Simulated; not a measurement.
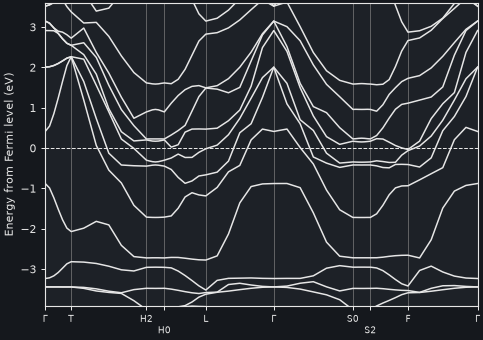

Band structure. Energies are counted from the Fermi level. The path runs straight from each named point to the next. The path has few k points, so lines between them are rough.

Q: Which Bravais lattice do the labels of the path belong to?

A: A rhombohedral lattice: the path Γ–T–H2–H0–L–Γ–S0–S2–F–Γ runs through the special points of its Brillouin zone.

The input:

```
crystal:
  lattice:
    - [4.692883, 0.0, 0.0]
    - [-2.346441, 4.064156, 0.0]
    - [-2.346441, 1.354719, 10.534904]
  atoms:
    - { symbol: F, position: [0.499, 0.501, 0.497] }
    - { symbol: Li, position: [0.591, 0.409, 0.773] }
    - { symbol: Li, position: [0.939, 0.061, 0.817] }
    - { symbol: Hg, position: [0.7673, 0.2327, 0.3019] }
    - { symbol: Hg, position: [0.6785, 0.3215, 0.0355] }
    - { symbol: Li, position: [0.855, 0.145, 0.565] }
    - { symbol: Hg, position: [0.2213, 0.7787, 0.6639] }
    - { symbol: Li, position: [0.06, 0.94, 0.18] }
    - { symbol: Hg, position: [0.3137, 0.6863, 0.9411] }
    - { symbol: Li, position: [0.138, 0.862, 0.414] }
  symmetry: { tolerance: 0.0003 }
kpoints:
  mp_grid: { grid: [7, 7, 7], shift: [0, 0, 0] }
  band_path:
    path:
      - [0.0, 0.0, 0.0]
      - [0.0, 0.0, -0.5]
      - [-0.32230917, -0.32230917, -0.5]
      - [-0.32230917, -0.35538167, -0.17769083]
      - [-0.5, 0.0, 0.0]
      - [0.0, 0.0, 0.0]
      - [-0.33884542, -0.33884542, 0.0]
      - [-0.32230917, -0.33884542, -0.33884542]
      - [0.0, -0.5, -0.5]
      - [0.0, 0.0, 0.0]
    npoints: 6
magnetization:
  spin_polarized: false
scf:
  occupations: { method: fermi_dirac }
  lower_state_search: "off"
  max_iter: 200
hamiltonian:
  pseudopotentials: { kind: paw }
  xc: pbe
basis:
  ecutwfc: 420
  fft_grid_basis: typed
output:
  forces: true
  stress: true
  eigenvalues: true
  populations: true
  elf: true
  write_potential: true
  volumetric_format: npy
  dos:
    e_range: [-12, 8]
    de: 0.05
    projected: { site_lists: { F: [F], Hg: [Hg], Li: [Li] } }
checkpoint:
  read: saved_state
```

Q: Metal, semiconductor or insulator?

A: A metal: bands cross the Fermi level along this path.

Q: Which levels at T lie nearest to the Fermi level?

A: At T the nearest levels lie 2.07 eV below and 2.26 eV above the Fermi level.

The structure was built from a prototype or by substitution, so it need not be a known phase. The atoms aren't at rest in this cell (largest force 1.0 eV/Å), so the relaxed material can differ. Spin-orbit coupling is left out, which matters for Hg.

The run behind this (10 atoms in its input) needed 96 s of wall time on one thread (processor not recorded). The program was a development build.
